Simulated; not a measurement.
## ThTeO: a changed input and its effect

System: ThTeO (6 atoms in the cell).
Method of run 1: DFT PBE, spin-orbit coupling, plane waves, PAW.

Text and figures count atoms from 1; the logs count them from 0 in places.

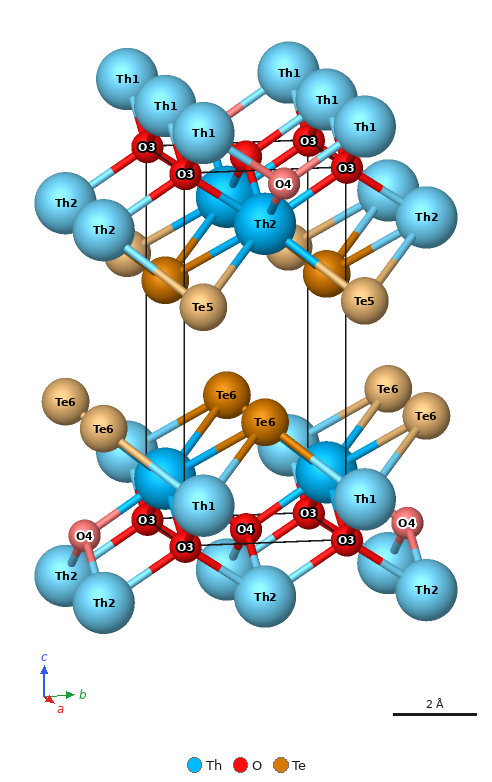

Fig. 1: The input geometry (ball-and-stick view of the cell of the calculation, seen slightly off an axis; neighbours outside the cell are drawn fainter; atoms are numbered from 1 in the order of the input).

**The input, run 1**
```yaml
crystal:
  lattice:
    - [4.0284575334, 0.0, 0.0]
    - [0.0, 4.0284575334, 0.0]
    - [0.0, 0.0, 9.1830912813]
  atoms:
    - { symbol: Th, position: [0.5, 0.0, 0.1442331839] }
    - { symbol: Th, position: [0.0, 0.5, 0.8557668161] }
    - { symbol: O, position: [0.0297880762, 0.0, 0.0] }
    - { symbol: O, position: [0.5, 0.5, 0.0] }
    - { symbol: Te, position: [0.5, 0.0, 0.6766650928] }
    - { symbol: Te, position: [0.0, 0.5, 0.3233349072] }
basis:
  ecutwfc: 420
  ecutrho_ratio: 4
kpoints:
  mp_grid: { grid: [8, 8, 4] }
hamiltonian:
  xc: pbe
scf:
  occupations: { method: gaussian, width: 0.05 }
output:
  forces: true
  stress: true
  eigenvalues: true
  populations: true
  hubbard: { sites: [{ species: Th, l: f }] }
magnetization:
  noncollinear: true
  spin_orbit: true
```

Hardware: 8 threads of an x86-64 CPU, shared host.

**Output, shortened to warnings, some set-up lines, iterations and results (run 1)**
```
Basis set: ecut = 420 eV, 2935 PW (Γ), exchange–correlation on 54×54×128 points (8 copies of the dense FFT grid, shifted against one another)
Symmetry: 2 space group operations + 2 with time reversal
k-points: 90 of 256 (time reversal used)
Initial density: superposition of atomic densities (chi_scale 0.1, normalization cell, long waves kept (reshape's long-wave potential 0.89 eV rms))
[...]
SCF iter   1: F=—  HF=-41727.522561 eV  |F-HF|=—  |Δ(HF+E_count)|=         —  Δρ=6.92e-2  dr2=1.64e1  dr2_m=0.00e0 (ungated)  ethr=3.10e-3  |M|=0.00e0 ∫|m|=0.00e0 μB  …
SCF iter   2: F=—  HF=-41725.389409 eV  |F-HF|=—  |Δ(HF+E_count)|=    2.13e0  Δρ=2.30e-2  dr2=3.24e0  dr2_m=0.00e0 (ungated)  ethr=3.10e-3  |M|=0.00e0 ∫|m|=0.00e0 μB  …
SCF iter   3: F=—  HF=-41724.929454 eV  |F-HF|=—  |Δ(HF+E_count)|=   4.60e-1  Δρ=1.41e-2  dr2=8.45e-1  dr2_m=0.00e0 (ungated)  ethr=3.10e-3  |M|=0.00e0 ∫|m|=0.00e0 μB  …
SCF iter   4: F=—  HF=-41724.788616 eV  |F-HF|=—  |Δ(HF+E_count)|=   1.41e-1  Δρ=5.47e-3  dr2=6.71e-2  dr2_m=0.00e0 (ungated)  ethr=1.24e-3  |M|=0.00e0 ∫|m|=0.00e0 μB  …
SCF iter   5: F=—  HF=-41724.785553 eV  |F-HF|=—  |Δ(HF+E_count)|=   3.06e-3  Δρ=1.24e-3  dr2=4.57e-3  dr2_m=0.00e0 (ungated)  ethr=9.87e-5  |M|=0.00e0 ∫|m|=0.00e0 μB  …
SCF iter   6: F=—  HF=-41724.786231 eV  |F-HF|=—  |Δ(HF+E_count)|=   6.78e-4  Δρ=5.60e-4  dr2=1.05e-3  dr2_m=0.00e0 (ungated)  ethr=6.72e-6  |M|=0.00e0 ∫|m|=0.00e0 μB  …
SCF iter   7: F=—  HF=-41724.786232 eV  |F-HF|=—  |Δ(HF+E_count)|=   8.06e-7  Δρ=3.37e-4  dr2=1.87e-4  dr2_m=0.00e0 (ungated)  ethr=1.55e-6  |M|=0.00e0 ∫|m|=0.00e0 μB  …
SCF iter   8: F=—  HF=-41724.786226 eV  |F-HF|=—  |Δ(HF+E_count)|=   5.10e-6  Δρ=1.02e-4  dr2=1.67e-5  dr2_m=0.00e0 (ungated)  ethr=2.76e-7  |M|=0.00e0 ∫|m|=0.00e0 μB  …
SCF iter   9: F=—  HF=-41724.786399 eV  |F-HF|=—  |Δ(HF+E_count)|=   1.72e-4  Δρ=2.35e-5  dr2=1.37e-6  dr2_m=0.00e0 (ungated)  ethr=2.46e-8  |M|=0.00e0 ∫|m|=0.00e0 μB  …
SCF iter  10: F=-41724.786400 eV  HF=-41724.786400 eV  |F-HF|=5.78e-9  |Δ(HF+E_count)|=   1.69e-6  Δρ=6.39e-6  dr2=9.54e-8  dr2_m=0.00e0 (ungated)  ethr=1.47e-10  |M|=0.00e0 …
SCF 1 converged in 10 iterations: F = -41724.786400 eV  dr2 = 9.54e-8
SCF converged after 10 iterations
Magnetization: |M| = 0.0000 μB,  M = (+0.0000, +0.0000, +0.0000) μB
Absolute magnetization: 0.0000 μB (∫|m|)
  site 0: m = (+0.0000, +0.0000, +0.0000) μB, |m| = 0.0000 μB  (R = 0.95 Å)
  site 1: m = (+0.0000, +0.0000, +0.0000) μB, |m| = 0.0000 μB  (R = 0.99 Å)
  site 2: m = (+0.0000, +0.0000, +0.0000) μB, |m| = 0.0000 μB  (R = 0.95 Å)
  site 3: m = (+0.0000, +0.0000, +0.0000) μB, |m| = 0.0000 μB  (R = 0.99 Å)
  site 4: m = (+0.0000, +0.0000, +0.0000) μB, |m| = 0.0000 μB  (R = 1.36 Å)
  site 5: m = (+0.0000, +0.0000, +0.0000) μB, |m| = 0.0000 μB  (R = 1.36 Å)
Free energy (F): -41724.786400 eV
Harris-Foulkes:  -41724.786400 eV  (|F-HF|=5.78e-9)
Internal energy: -41724.786400 eV  (E = F + TS)
E sigma→0 (E₀):  -41724.786400 eV
Fermi energy:    11.457786 eV
--- Per-component energies (eV) ---
  E_band       = -531.114578
  E_kinetic    = 1171.437626
  E_local      = -4523.440514  (includes V_loc(G=0)·N_el)
  E_nonlocal   = -210.903224
  E_hartree    = 2357.300968
  E_xc         = -1179.249970
  E_vxc        = -755.671166  (∫ρ·V_xc dr)
  E_paw        = -33882.775391  (= ΣΔE_a)
  E_vpaw       = -927.135671  (= ΣTr[D̂ρ^β])
  E_aug_tail   = 0.004486  (compensation charges beyond the density's cutoff)
  E_ewald      = -5457.160381
  E_smearing   = -0.000000  (= −TS)
  E_closure    = 0.000000  (closes the sum)
  Σ components = -41724.786400   (vs F -41724.786400, Δ=0.00e0)
--- Forces (eV/Å), atoms counted from 1 ---
  atom   1  Th     0.16420862     0.00000000     0.08774061
  atom   2  Th     0.19761510     0.00000000     0.04534617
  atom   3  O     -0.84415290     0.00000000    -0.10307383
  atom   4  O      0.36854974     0.00000000    -0.02661474
  atom   5  Te     0.05474198     0.00000000    -0.02087413
  atom   6  Te     0.05905492     0.00000000     0.01739907
  max |Σ_I F_I| component: 7.69e-5 eV/Å
--- Stress (GPa, compression-positive) ---
        0.365821       0.000000      -0.057502
        0.000000       0.285170       0.000000
       -0.057502       0.000000       0.198449
  P = ⅓ Tr σ = 0.2831 GPa (2.831 kbar)
--- Löwdin populations: 6 sites ---
  site symbol       q [e]
     0     Th     11.2486
     1     Th     11.2437
     2      O      6.4854
     3      O      6.4901
     4     Te     16.1831
     5     Te     16.1856
  spilling = 0.002405 (of n_electrons = 68.000000)
--- Occupation matrices: 2 shells (Löwdin-built; ε = 2.00e-2, provisional) ---
  Th0 f_5F: site group Cs (m)
  Th0 f_5F spinor Tr n = 0.6934  λ = 0.031 0.031 0.032 0.032 0.040 0.040 0.044 0.044 0.055 0.055 0.067 0.067 0.078 0.078  [14× z3 0.14 E1/2(1.00)]
  Th1 f_5F: site group Cs (m)
[...]
```

The input of run 2 differs as follows (lines with − go, lines with + come):
```diff
-    - [4.0284575334, 0.0, 0.0]
+    - [4.0284575334, 0.0, -0.0201422877]
-    - [0.0, 0.0, 9.1830912813]
+    - [-0.0459154564, 0.0, 9.1830912813]
-    - { symbol: O, position: [0.0297880762, 0.0, 0.0] }
+    - { symbol: O, position: [0.0, 0.0, 0.0] }
```

What does this change do to the results?

With the same functional and potentials, run 2 lies 8.0 meV per atom lower. The pressure goes from 0.28 to 0.12 GPa. The largest force goes from 0.850 to 0.059 eV/Å. The number of SCF iterations is the same. The plane waves at Γ go from 2935 to 2933.

**Output, shortened to warnings, some set-up lines, iterations and results (run 2)**
```
Basis set: ecut = 420 eV, 2933 PW (Γ), exchange–correlation on 54×54×128 points (8 copies of the dense FFT grid, shifted against one another)
Symmetry: 4 space group operations + 4 with time reversal
k-points: 90 of 256
Initial density: superposition of atomic densities (chi_scale 0.1, normalization cell, long waves kept (reshape's long-wave potential 0.89 eV rms))
[...]
SCF iter   1: F=—  HF=-41727.570729 eV  |F-HF|=—  |Δ(HF+E_count)|=         —  Δρ=6.93e-2  dr2=1.64e1  dr2_m=0.00e0 (ungated)  ethr=3.10e-3  |M|=0.00e0 ∫|m|=0.00e0 μB  …
SCF iter   2: F=—  HF=-41725.435124 eV  |F-HF|=—  |Δ(HF+E_count)|=    2.14e0  Δρ=2.30e-2  dr2=3.24e0  dr2_m=0.00e0 (ungated)  ethr=3.10e-3  |M|=0.00e0 ∫|m|=0.00e0 μB  …
SCF iter   3: F=—  HF=-41724.976135 eV  |F-HF|=—  |Δ(HF+E_count)|=   4.59e-1  Δρ=1.41e-2  dr2=8.44e-1  dr2_m=0.00e0 (ungated)  ethr=3.10e-3  |M|=0.00e0 ∫|m|=0.00e0 μB  …
SCF iter   4: F=—  HF=-41724.836353 eV  |F-HF|=—  |Δ(HF+E_count)|=   1.40e-1  Δρ=5.47e-3  dr2=6.68e-2  dr2_m=0.00e0 (ungated)  ethr=1.24e-3  |M|=0.00e0 ∫|m|=0.00e0 μB  …
SCF iter   5: F=—  HF=-41724.833376 eV  |F-HF|=—  |Δ(HF+E_count)|=   2.98e-3  Δρ=1.22e-3  dr2=4.78e-3  dr2_m=0.00e0 (ungated)  ethr=9.83e-5  |M|=0.00e0 ∫|m|=0.00e0 μB  …
SCF iter   6: F=—  HF=-41724.834009 eV  |F-HF|=—  |Δ(HF+E_count)|=   6.33e-4  Δρ=4.14e-4  dr2=9.70e-4  dr2_m=0.00e0 (ungated)  ethr=7.02e-6  |M|=0.00e0 ∫|m|=0.00e0 μB  …
SCF iter   7: F=—  HF=-41724.834000 eV  |F-HF|=—  |Δ(HF+E_count)|=   9.03e-6  Δρ=1.16e-4  dr2=4.29e-5  dr2_m=0.00e0 (ungated)  ethr=1.43e-6  |M|=0.00e0 ∫|m|=0.00e0 μB  …
SCF iter   8: F=—  HF=-41724.834189 eV  |F-HF|=—  |Δ(HF+E_count)|=   1.89e-4  Δρ=2.65e-5  dr2=1.62e-6  dr2_m=0.00e0 (ungated)  ethr=6.31e-8  |M|=0.00e0 ∫|m|=0.00e0 μB  …
SCF iter   9: F=—  HF=-41724.834191 eV  |F-HF|=—  |Δ(HF+E_count)|=   2.30e-6  Δρ=6.34e-6  dr2=2.12e-7  dr2_m=0.00e0 (ungated)  ethr=2.38e-9  |M|=0.00e0 ∫|m|=0.00e0 μB  …
SCF iter  10: F=-41724.834191 eV  HF=-41724.834191 eV  |F-HF|=1.92e-9  |Δ(HF+E_count)|=   6.01e-8  Δρ=2.01e-6  dr2=5.76e-9  dr2_m=0.00e0 (ungated)  ethr=1.47e-10  |M|=0.00e0 …
SCF 1 converged in 10 iterations: F = -41724.834191 eV  dr2 = 5.76e-9
SCF converged after 10 iterations
Magnetization: |M| = 0.0000 μB,  M = (+0.0000, +0.0000, +0.0000) μB
Absolute magnetization: 0.0000 μB (∫|m|)
  site 0: m = (+0.0000, +0.0000, +0.0000) μB, |m| = 0.0000 μB  (R = 0.99 Å)
  site 1: m = (+0.0000, +0.0000, +0.0000) μB, |m| = 0.0000 μB  (R = 0.99 Å)
  site 2: m = (+0.0000, +0.0000, +0.0000) μB, |m| = 0.0000 μB  (R = 0.99 Å)
  site 3: m = (+0.0000, +0.0000, +0.0000) μB, |m| = 0.0000 μB  (R = 0.99 Å)
  site 4: m = (+0.0000, +0.0000, +0.0000) μB, |m| = 0.0000 μB  (R = 1.35 Å)
  site 5: m = (+0.0000, +0.0000, +0.0000) μB, |m| = 0.0000 μB  (R = 1.35 Å)
Free energy (F): -41724.834191 eV
Harris-Foulkes:  -41724.834191 eV  (|F-HF|=1.92e-9)
Internal energy: -41724.834191 eV  (E = F + TS)
E sigma→0 (E₀):  -41724.834191 eV
Fermi energy:    11.459520 eV
--- Per-component energies (eV) ---
  E_band       = -531.063635
  E_kinetic    = 1171.203723
  E_local      = -4520.716801  (includes V_loc(G=0)·N_el)
  E_nonlocal   = -210.966480
  E_hartree    = 2356.063937
  E_xc         = -1179.217526
  E_vxc        = -755.624553  (∫ρ·V_xc dr)
  E_paw        = -33882.730734  (= ΣΔE_a)
  E_vpaw       = -927.091387  (= ΣTr[D̂ρ^β])
  E_aug_tail   = 0.004480  (compensation charges beyond the density's cutoff)
  E_ewald      = -5458.474792
  E_smearing   = -0.000000  (= −TS)
  E_closure    = -0.000000  (closes the sum)
  Σ components = -41724.834191   (vs F -41724.834191, Δ=0.00e0)
--- Forces (eV/Å), atoms counted from 1 ---
  atom   1  Th     0.03957061     0.00000000    -0.01976439
  atom   2  Th    -0.03957061    -0.00000000     0.01976439
  atom   3  O      0.00665306     0.00000000    -0.00029404
  atom   4  O     -0.00665306    -0.00000000     0.00029404
  atom   5  Te    -0.05512209     0.00000000    -0.02078133
  atom   6  Te     0.05512209    -0.00000000     0.02078133
  max |Σ_I F_I| component: 1.39e-17 eV/Å
--- Stress (GPa, compression-positive) ---
        0.140265       0.000000       0.522945
        0.000000       0.138976      -0.000000
        0.522945      -0.000000       0.093348
  P = ⅓ Tr σ = 0.1242 GPa (1.242 kbar)
--- Löwdin populations: 6 sites ---
  site symbol       q [e]
     0     Th     11.2437
     1     Th     11.2437
     2      O      6.4900
     3      O      6.4900
     4     Te     16.1847
     5     Te     16.1847
  spilling = 0.002401 (of n_electrons = 68.000000)
--- Occupation matrices: 2 shells (Löwdin-built; ε = 2.00e-2, provisional) ---
  Th0 f_5F: site group Cs (m)
  Th0 f_5F spinor Tr n = 0.6898  λ = 0.031 0.031 0.031 0.031 0.041 0.041 0.044 0.044 0.055 0.055 0.066 0.066 0.077 0.077  [14× z3 0.14 E1/2(1.00)]
  Th1 f_5F: site group Cs (m)
[...]
```

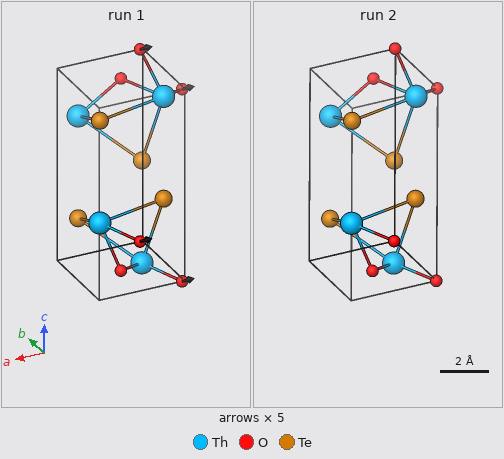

Fig. 2: The two input geometries at one scale (ball-and-stick view of the cell of the calculation, seen at an oblique angle). The black arrows on the first give the shifts of the atoms relative to the cell, magnified 5 times. An O atom moves most relative to the cell: 0.12 Å. Th and Te stay in place. The drawn cell changes at constant volume: a 4.028 → 4.029 Å (0.0 %), b stays at 4.028 Å, c stays at 9.183 Å, β 90.0° → 90.6°. Among the contacts that change: O–Th 2.512 → 2.422 Å, O–Th 2.311 → 2.400 Å, O–Th 2.411 → 2.422 Å, Te–Th 3.289 → 3.299 Å.

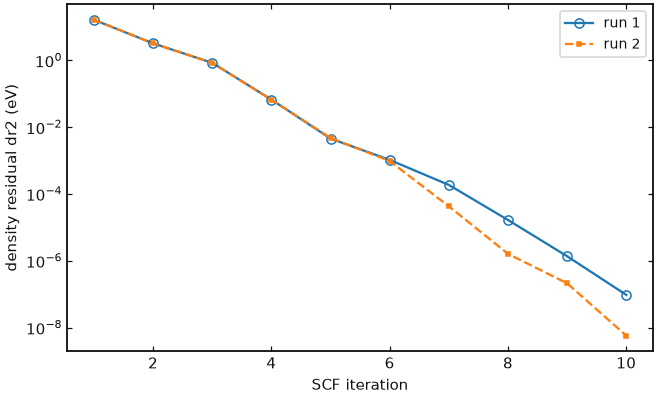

Fig. 3: Convergence of the two runs: density residual dr2 against the SCF iteration. Run 1 takes 10 iterations in all, and run 2 takes 10.

**The two runs side by side**

| quantity | run 1 | run 2 |
| --- | --- | --- |
| outcome | converged | converged |
| free energy per atom (eV) | −6954.1311 | −6954.1390 |
| gap on the mesh (eV) | 0.45 | 0.44 |
| net moment of the cell (μB) | 0.00 | 0.00 |
| absolute moment of the cell (μB) | 0.00 | 0.00 |
| pressure (GPa) | 0.28 | 0.12 |
| largest force (eV/Å) | 0.850 | 0.059 |
| SCF iterations | 10 | 10 |
| irreducible k-points | 90 | 90 |
| plane waves at Γ | 2935 | 2933 |
| wall time (shared host) | 64 s | 47 s |
